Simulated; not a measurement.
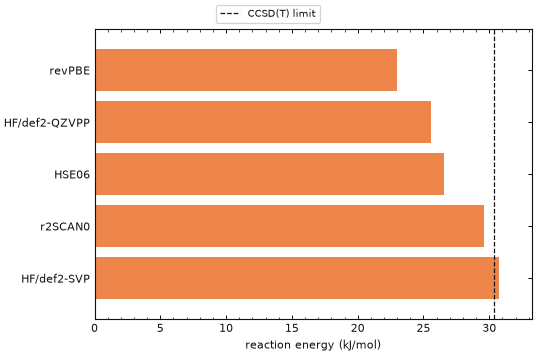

Electronic reaction energy of CH₇BOSi (B[SiH2]OC) + InBH₃OF (FB[O][InH2]) → B₂SiH₅OF (B[SiH2]OBF) + CH₅InO (C[O][InH2]) (SMILES in brackets) at several levels (functionals in def2-TZVPP unless a basis is named), isolated molecules at PBE0-D4 triple-zeta geometries, minima by their frequencies, no zero-point or thermal terms. The line is frozen-core CCSD(T) at the basis limit (MP2 extrapolated from triple and quadruple zeta, plus CCSD(T) less MP2 in a smaller set). The distance of HF/def2-SVP to the limit includes basis error. Core potentials past Kr.

Q: Which level comes closest to the line (CCSD(T) limit), and which misses most?

A: Closest HF/def2-SVP (30.7 kJ/mol), against 30.4 kJ/mol; farthest revPBE (23.0 kJ/mol).

Q: Give the values.

A:
| level | kJ/mol | less CCSD(T) limit |
| --- | --- | --- |
| revPBE | 23.0 | −7.4 |
| HF/def2-QZVPP | 25.5 | −4.8 |
| HSE06 | 26.5 | −3.8 |
| r2SCAN0 | 29.6 | −0.8 |
| HF/def2-SVP | 30.7 | 0.4 |
| CCSD(T) limit | 30.4 | 0.0 |

Known limits of this run: outer-core shells are correlated without core-valence functions, which makes the correlated values less sure; spin-orbit coupling is left out, and with In it can shift these values; one conformer of each flexible molecule.
